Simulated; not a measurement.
**Vibrations at P_Br in KBr (Fm-3m)**

Aim: the vibrational modes that P_Br brings to KBr (Fm-3m) at charge −2. Model: a cell of 64 host atoms with 1 Br taken out and 1 P put in, relaxed beforehand.

Main program and level: unnamed code; plane-wave PAW DFT, PBE; finite-displacement force constants among the atoms nearest to a defect, the others at rest; PAW set soft_1.

## (1) Set-up

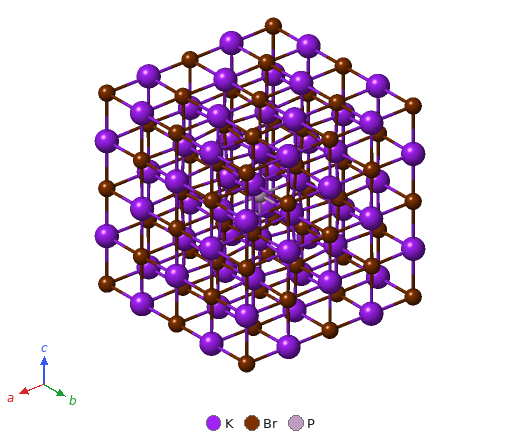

Start, viewed from a free direction; potassium purple, bromine brown, phosphorus pink. Some periodic images of atoms are drawn too.

The cell holds 64 atoms: 32 K, 31 Br and 1 P. Its edges and angles: a = 13.402 Å, b = 13.402 Å, c = 13.402 Å, α = 90.0°, β = 90.0°, γ = 90.0°. It derives from KBr (space group Fm-3m). Nearest the centre at fractional (0.250, 0.500, 0.500): P31 at 0.00 Å, K27 at 3.07 Å, K25 at 3.07 Å, K28 at 3.07 Å, K12 at 3.08 Å, K57 at 3.08 Å, K19 at 3.08 Å, Br29 at 4.89 Å. The cell carries charge −2.

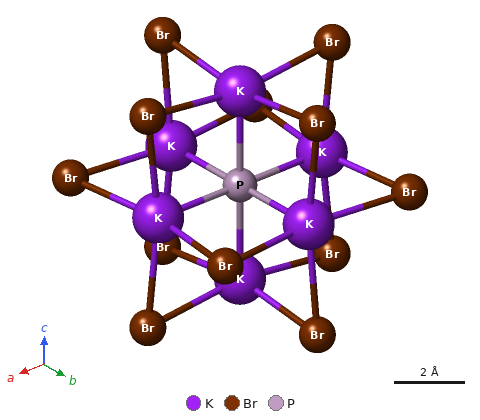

The atoms within 5 Å of the centre.

The cell's shortest repeat is 13.4 Å.

## (2) Vibrational modes, charge −2

Displacing only the atoms next to the defect is far cheaper than the whole cell and serves for modes that stay there; each atom costs up to six self-consistent solves.

The 7 atoms nearest to the defect's starting centre are displaced in turn, the others stay at rest.

phon.qm2/input.yaml reads:

```yaml
crystal:
  lattice:
    - [13.40170262, 0.0, 0.0]
    - [0.0, 13.40170262, 0.0]
    - [0.0, 0.0, 13.40170262]
  atoms:
    - { symbol: K, position: [0.0015831554, 4.407248e-05, -0.00023225477] }
    - { symbol: K, position: [0.0036392774, 0.25358202542, 0.25329199925] }
    - { symbol: K, position: [0.25007499549, -1.27748e-06, 0.25217861212] }
    - { symbol: K, position: [0.25008057347, 0.25243323562, -0.00028194499] }
    - { symbol: Br, position: [-0.00165937588, 1.276515e-05, 0.24803280344] }
    - { symbol: Br, position: [-0.00165290538, 0.24830999204, -0.00027041108] }
    - { symbol: Br, position: [0.25008785124, 7.22332e-06, -0.00024706306] }
    - { symbol: Br, position: [0.25007222504, 0.24156779707, 0.24128535194] }
    - { symbol: K, position: [0.00250044779, -2.73617e-06, 0.49976661815] }
    - { symbol: K, position: [0.00364931058, 0.25358187673, 0.74616767302] }
    - { symbol: K, position: [0.25008490441, -2.9292e-07, 0.74733128009] }
    - { symbol: K, position: [0.25007801883, 0.27051736876, 0.49972091557] }
    - { symbol: Br, position: [-0.00164724154, 1.958432e-05, 0.75149961504] }
    - { symbol: Br, position: [-0.00836246357, 0.24156360819, 0.49972974921] }
    - { symbol: Br, position: [0.25007561106, 5.626e-08, 0.49975183874] }
    - { symbol: Br, position: [0.25008335627, 0.24156387661, 0.75815441799] }
    - { symbol: K, position: [0.00251206604, 0.5000412452, -0.00024782967] }
    - { symbol: K, position: [0.00364111029, 0.74645781924, 0.25333619946] }
    - { symbol: K, position: [0.25008268296, 0.50000856362, 0.27028430391] }
    - { symbol: K, position: [0.25008378082, 0.74758443203, -0.00023585284] }
    - { symbol: Br, position: [-0.00834834613, 0.50001950166, 0.24131773701] }
    - { symbol: Br, position: [-0.0016489871, 0.75177559678, -0.00022055542] }
    - { symbol: Br, position: [0.25008900586, 0.50000751581, -0.00026604362] }
    - { symbol: Br, position: [0.25008544033, 0.7584289057, 0.24133488325] }
    - { symbol: K, position: [0.02062158309, 0.49999308831, 0.499748283] }
    - { symbol: K, position: [0.00362798837, 0.74647032576, 0.74623213116] }
    - { symbol: K, position: [0.25008451135, 0.49999608832, 0.72919607404] }
    - { symbol: K, position: [0.25007630944, 0.72943779297, 0.49977722243] }
    - { symbol: Br, position: [-0.00834681721, 0.50002592074, 0.7581822404] }
    - { symbol: Br, position: [-0.00834567952, 0.75842813209, 0.49978367102] }
    - { symbol: P, position: [0.25008114674, 0.49997203874, 0.49973506673] }
    - { symbol: Br, position: [0.25008242322, 0.75842245659, 0.75818468504] }
    - { symbol: K, position: [0.49858796462, 3.574859e-05, -0.00019757691] }
    - { symbol: K, position: [0.49650533654, 0.25359015202, 0.25333723145] }
    - { symbol: K, position: [0.750073712, 3.055389e-05, 0.25131546045] }
    - { symbol: K, position: [0.75008036743, 0.25154608303, -0.00021562478] }
    - { symbol: Br, position: [0.50180843611, 1.651469e-05, 0.24806895686] }
    - { symbol: Br, position: [0.50181154453, 0.24830235648, -0.00023154389] }
    - { symbol: Br, position: [0.75008489495, 4.609181e-05, -0.00018457651] }
    - { symbol: Br, position: [0.7500735514, 0.24829341631, 0.24804843621] }
    - { symbol: K, position: [0.49764994112, 1.088585e-05, 0.49980097258] }
    - { symbol: K, position: [0.49652489486, 0.2535787499, 0.74620665897] }
    - { symbol: K, position: [0.75008548665, 4.592905e-05, 0.74831660471] }
    - { symbol: K, position: [0.75007023319, 0.25243096265, 0.49978256545] }
    - { symbol: Br, position: [0.50181678425, 2.193463e-05, 0.75153193618] }
    - { symbol: Br, position: [0.50851026641, 0.24157544556, 0.49977102647] }
    - { symbol: Br, position: [0.75007324871, 6.37414e-06, 0.49981752095] }
    - { symbol: Br, position: [0.75008627018, 0.24830978646, 0.75151764037] }
    - { symbol: K, position: [0.49766299398, 0.50003392209, -0.00022208658] }
    - { symbol: K, position: [0.49652468238, 0.74645929872, 0.25336801724] }
    - { symbol: K, position: [0.75008569657, 0.50002546447, 0.25221922104] }
    - { symbol: K, position: [0.75008315231, 0.74854966508, -0.00017854349] }
    - { symbol: Br, position: [0.508520533, 0.50002381838, 0.24134797059] }
    - { symbol: Br, position: [0.50181394355, 0.75176656148, -0.00019009912] }
    - { symbol: Br, position: [0.7500850982, 0.50004742506, -0.00020959684] }
    - { symbol: Br, position: [0.75008402146, 0.75176261472, 0.24808767796] }
    - { symbol: K, position: [0.47953728121, 0.50001223955, 0.49977786589] }
    - { symbol: K, position: [0.49653383652, 0.74647485817, 0.7462635744] }
    - { symbol: K, position: [0.75007902842, 0.50003971481, 0.74737000078] }
    - { symbol: K, position: [0.75008153499, 0.74757958718, 0.49982015796] }
    - { symbol: Br, position: [0.50850703861, 0.50002821856, 0.75820540724] }
    - { symbol: Br, position: [0.50850480866, 0.75843438896, 0.49981674836] }
    - { symbol: Br, position: [0.7500855894, 0.50000787637, 0.49979612374] }
    - { symbol: Br, position: [0.75008112541, 0.75177629535, 0.75155149208] }
  host:
    repeats: [2, 2, 2]
    atoms:
      - { symbol: K, position: [0.0, 0.0, 0.0] }
      - { symbol: K, position: [0.0, 0.5, 0.5] }
      # ... 6 more atoms of the perfect host
total_charge: -2
basis:
  ecutwfc: 420
  xc_grid: 2
hamiltonian:
  xc: pbe
  pseudopotentials: { kind: paw, paw: { folder: soft_1 } }
kpoints:
  mp_grid: { grid: [1, 1, 1] }
scf:
  occupations: { method: fermi_dirac, width: 0.01 }
  max_iter: 100
output: {}
checkpoint:
  read: "../qm2.relax_smeared.run"
  write: "../phon.qm2.run"
  compress: false
  write_wavefunctions: false
  write_every: 100000
phonons:
  supercell: [1, 1, 1]
  displaced_sites: [11, 18, 24, 26, 27, 30, 56]
```

Launch:

```
$ dft run input.yaml --threads 4 --pin off --max-ram 7536MiB --backend cpu --events-out ev --progress --plain --runs-dir out
```

Numbers of over 12 decimals in the logs are rounded to 6 here.

The log of the run:

```text
[... repeated set-up lines and file paths are left out, and long positions are rounded to six places ...]
Engine: dft, aarch64-unknown-linux-gnu
Pseudopotentials: kind: paw
Pseudopotential: K, paw, valence charge 9, recommended cutoff 420 eV (normal), soft_1/K.paw
Pseudopotential: Br, paw, valence charge 7, recommended cutoff 420 eV (normal), soft_1/Br.paw
Pseudopotential: P, paw, valence charge 5, recommended cutoff 420 eV (normal), soft_1/P.paw
Functional definition: PBE
  parameter kappa = 0.804
  parameter beta = 0.066725
  exchange = pbe_x(kappa = kappa, mu = beta*pi^2/3)
  correlation = pbe_c(beta = beta)
Crystal: 64 atoms, lattice volume = 2407.021 Å³
Basis set: ecut = 420 eV, 47089 PW (Γ), exchange–correlation on 180×180×180 points (8 copies of the dense FFT grid, shifted against one another)
Bands: 320, of which v1, the nominal top of the filled ones, is band 256 counted from 1 (255 counted from 0)
Symmetry: 1 space group operations
k-points: 1
Non-local potential: K, projectors of the file, l = 0: 3, l = 1: 2, l = 2: 2
Non-local potential: Br, projectors of the file, l = 0: 2, l = 1: 2, l = 2: 2
Non-local potential: P, projectors of the file, l = 0: 2, l = 1: 2, l = 2: 1
PAW form: soft (Blöchl's): semilocal exchange-correlation on the pseudo side does not see the compensation charge
PAW one-centre angular grid: K, 110 points (default); XC on 64 Gauss nodes
PAW one-centre angular grid: Br, 110 points (default); XC on 64 Gauss nodes
PAW one-centre angular grid: P, 110 points (default); XC on 64 Gauss nodes
Initial density: read from a saved state, or passed on in memory by an earlier SCF of this step, an earlier step, the calling program or the single point that the run made first
Initial wavefunctions: those read from a saved state, or passed on in memory by an earlier step or the calling program
Functional: x = pbe(κ = 0.804, μ = 0.219515), c = pbe(β = 0.066725)
iter 1 solved again at ethr=5.40e-12 eV; its pass at ethr=3.10e-3 eV (dr2=2.77e-8 eV) is discarded
SCF iter   1: F=—  HF=-136343.808799 eV  |F-HF|=—  |Δ(HF+E_count)|=         —  Δρ=8.22e-7  dr2=2.76e-8  ethr=5.40e-12  ⟨swp⟩=1.0  Hψ=888  notcnv=0
preconditioner: auto → Resta (q_TF=auto, 2.108 Å⁻¹)  ε∞=2.4  [insulator: Δε(μ)=0.272 eV  Ē_g=13.565 eV  σ=0.010 eV  W_gap=1.00  n_scr=388 (ndim 8)  ℏωp=16.0 eV  f_vac=0.068  D(μ)=0.00/eV (n_scr^D=0)  ε∞_Penn≈2.4]
SCF iter   2: F=—  HF=-136343.808799 eV  |F-HF|=—  |Δ(HF+E_count)|=   1.07e-8  Δρ=5.07e-7  dr2=1.14e-8  ethr=5.40e-12  ⟨swp⟩=2.0  Hψ=323  notcnv=0
SCF iter   3: F=—  HF=-136343.808799 eV  |F-HF|=—  |Δ(HF+E_count)|=   9.49e-9  Δρ=9.09e-8  dr2=4.90e-10  ethr=2.22e-12  ⟨swp⟩=2.0  Hψ=434  notcnv=0
SCF iter   4: F=—  HF=-136343.808799 eV  |F-HF|=—  |Δ(HF+E_count)|=  1.75e-10  Δρ=4.30e-8  dr2=8.83e-11  ethr=1.00e-12  ⟨swp⟩=2.0  Hψ=417  notcnv=0
SCF iter   5: F=-136343.808799 eV  HF=-136343.808799 eV  |F-HF|=5.82e-11  |Δ(HF+E_count)|=    0.00e0  Δρ=1.49e-8  dr2=5.92e-12  ethr=1.00e-12  ⟨swp⟩=5.0  Hψ=904  notcnv=0
SCF 1 converged in 5 iterations: F = -136343.808799 eV  dr2 = 5.92e-12
[...]
SCF 2 converged in 8 iterations: F = -136343.808790 eV  dr2 = 9.00e-13
[...]
SCF 3 converged in 10 iterations: F = -136343.808794 eV  dr2 = 5.17e-12
[...]
eigensolver tolerance schedule calibrated: the retry pair's looser diagonalisation under-reported the residual by θ = 0.72 (0.11/decade); [...]
[...]
SCF 4 converged in 8 iterations: F = -136343.808796 eV  dr2 = 1.37e-12
[...]
SCF 5 converged in 10 iterations: F = -136343.808796 eV  dr2 = 1.83e-12
[...]
eigensolver tolerance schedule calibrated: the retry pair's looser diagonalisation under-reported the residual by θ = 0.72 (0.11/decade); [...]
[...]
SCF 6 converged in 7 iterations: F = -136343.808796 eV  dr2 = 1.97e-12
[...]
eigensolver tolerance schedule calibrated: the retry pair's looser diagonalisation under-reported the residual by θ = 0.73 (0.11/decade); [...]
[...]
eigensolver tolerance schedule calibrated: the retry pair's looser diagonalisation under-reported the residual by θ = 0.73 (0.11/decade); [...]
[...]
SCF 39 converged in 10 iterations: F = -136343.808790 eV  dr2 = 5.34e-12
[...]
eigensolver tolerance schedule calibrated: the retry pair's looser diagonalisation under-reported the residual by θ = 0.72 (0.11/decade); [...]
[...]
SCF 40 converged in 8 iterations: F = -136343.808796 eV  dr2 = 1.33e-12
[...]
SCF 41 converged in 10 iterations: F = -136343.808796 eV  dr2 = 4.60e-12
[...]
eigensolver tolerance schedule calibrated: the retry pair's looser diagonalisation under-reported the residual by θ = 0.72 (0.11/decade); [...]
[...]
SCF 42 converged in 8 iterations: F = -136343.808796 eV  dr2 = 1.23e-12
[...]
SCF 43 converged in 10 iterations: F = -136343.808796 eV  dr2 = 5.00e-12
SCF converged after 5 iterations
Free energy (F): -136343.808799 eV
Harris-Foulkes:  -136343.808799 eV  (|F-HF|=5.82e-11)
Internal energy: -136343.808798 eV  (E = F + TS)
E sigma→0 (E₀):  -136343.808799 eV
Entropy (-TS):   -0.000001 eV (-0.000 meV/atom)
Fermi energy:    4.880503 eV
--- Per-component energies (eV) ---
  E_band       = -4419.476689
  E_kinetic    = 12338.700934
  E_local      = -26747.325218  (includes V_loc(G=0)·N_el)
  E_nonlocal   = 2030.779602
  E_hartree    = 8919.136309
  E_xc         = -10548.895683
  E_vxc        = -8776.047467  (∫ρ·V_xc dr)
  E_paw        = -97305.680624  (= ΣΔE_a)
  E_vpaw       = -1103.856975  (= ΣTr[D̂ρ^β])
  E_aug_tail   = -0.000188  (compensation charges beyond the density's cutoff)
  E_ewald      = -25030.523931
  E_smearing   = -0.000001  (= −TS)
  E_closure    = -0.000000  (closes the sum)
  E_deformation_potential = -17.911840  (in the stress; not in F)
  Σ components = -136343.808799   (vs F -136343.808799, Δ=0.00e0)
--- Forces (eV/Å), atoms counted from 1 ---
  atom   1  K      0.00021033    -0.00008062     0.00003005
  atom   2  K     -0.00000640    -0.00006017     0.00015283
  [... 9 atoms left out ...]
  atom  12  K     -0.00001702    -0.00081389     0.00014247
  [... 3 atoms left out ...]
  atom  16  Br     0.00003697     0.00019953    -0.00000822
  [... 2 atoms left out ...]
  atom  19  K      0.00001908    -0.00006975    -0.00101151
  [... 5 atoms left out ...]
  atom  25  K     -0.00091614     0.00006346     0.00007003
  [... 1 atom left out ...]
  atom  27  K     -0.00005717     0.00000609     0.00101764
  atom  28  K      0.00003112     0.00096219    -0.00012276
  atom  29  Br     0.00010429     0.00002082    -0.00007888
  [... 1 atom left out ...]
  atom  31  P     -0.00008096     0.00025115     0.00018652
  atom  32  Br    -0.00002206     0.00002880     0.00006418
  [... 24 atoms left out ...]
  atom  57  K      0.00098844    -0.00007630    -0.00004763
  [... 7 atoms left out ...]
  max |Σ_I F_I| component: 7.82e-6 eV/Å
--- Band table (eV) ---
  k-point 0: bands = ["-27.3820", "-27.3806", "-27.3806", "-27.3806", [... 312 left out ...] "8.3576", "8.3576", "8.7374", "8.7513"]
--- Phonons: 42 displaced members + reference (amplitude 0.0025 Å, Σ member SCF iterations 376) ---
  symmetry images taken by strict's conditions (phonons.symmetry_images: auto; settled by no image being taken that strict refuses)
  force constants formed among 7 of 64 sites (K 11, K 18, K 24, K 26, K 27, P 30, K 56); the other 57 at rest. The modes move the named sites alone.
  the frequencies, the zero-point energy and the sums are of the block with the acoustic sum rule laid on its rows. Row sums over every site: 1.8e-4 eV/Å² at the most
  transpose residual: 5.7e-5 eV/Å²
  largest component of a force at the reference: 1.0e-3 eV/Å on a named site, 3.2e-4 eV/Å on a site at rest
  frequencies among the named sites at Γ of the cell (cm⁻¹): 60.05 60.06 60.06 69.85 69.85 69.86 81.45 81.46 81.46 95.66 95.67 95.67 98.85 98.85 98.85 125.73 125.74 144.90 205.77 205.78 205.80
  unstable modes among the named sites: 0
  frequencies as built, with no sum rule (cm⁻¹): 60.05 60.06 60.06 69.85 69.86 69.86 81.45 81.45 81.46 95.66 95.66 95.67 98.85 98.85 98.85 125.74 125.74 144.90 205.77 205.78 205.80
  zero-point energy: 0.138328 eV/cell   skipped modes (ω ≤ 0): 0
  not written: the harmonic force-constant file, the file of eigenvectors (these modes' are written with the force constants), the density of states and the dispersion, which are of every site
```

Wall time 11 min (4 threads of Arm Neoverse V2, shared host); peak memory 2.5 GiB.

Frequencies (cm⁻¹): 60, 60, 60, 70, 70, 70, 81, 81, 81, 96, 96, 96, 99, 99, 99, 126, 126, 145, 206, 206, 206.

The highest modes, neighbours within 0.3 cm⁻¹ together, with the atoms that hold the largest share of the mass-weighted motion:

```csv
mode (cm⁻¹),modes,mostly on,share
206,3,P31,0.73
145,1,6 K atoms,1.00
126,2,6 K atoms,1.00
99,3,6 K atoms,1.00
96,3,6 K atoms,0.93
```

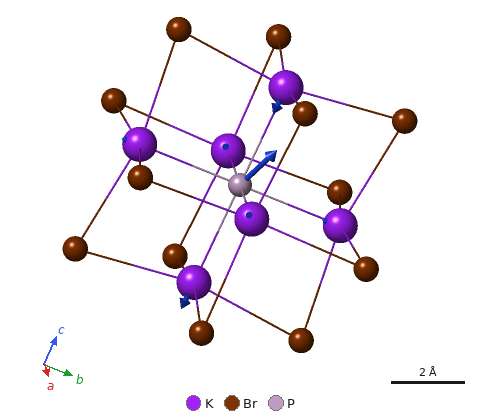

Displacements in the mode at 206 cm⁻¹; arrows are exaggerated.

## (3) Summary of results

```json
{
 "atoms displaced": "7",
 "highest modes": "206 (3 modes), 145, 126 (2 modes), 99 (3 modes) cm⁻¹",
 "highest mode lies on": "P31, share 0.73"
}
```

The highest mode among the displaced atoms lies at 206 cm⁻¹, with a share of 0.73 on P31. More than 3 % above the host's highest zone-centre mode (152 cm⁻¹, from a linear-response run of the host's unit cell, which may be at another functional or a lower cutoff, so it is good to some per cent) lie 206 cm⁻¹ (3 modes, P31). A mode above the host's spectrum can't spread into the crystal, and holding atoms can only lower the highest mode, so that one is local unless the host has higher modes off the zone centre. In the relaxed cell the nearest neighbours of P31 are K19 at 3.08 Å, K12 at 3.08 Å and K57 at 3.08 Å. Limits: harmonic modes at zero temperature, the far atoms held, one cell of 64 atoms sampled at the zone centre, and PBE's own bond lengths, which move frequencies by a few per cent.

[Logs are printed without paths, hosts, clocks, repeated set-up lines and the standing remarks that a program may print on its own settings, such as how far it seeks lower states.]

[Hosts, paths, dates, database ids (printed as entryN), source tags and the programs' standing remarks are cut or masked in the printed files.]

[For some hosts the program warned that the k-mesh of the response run may be too coarse for force constants and the static dielectric constant; such warnings are not shown here.]
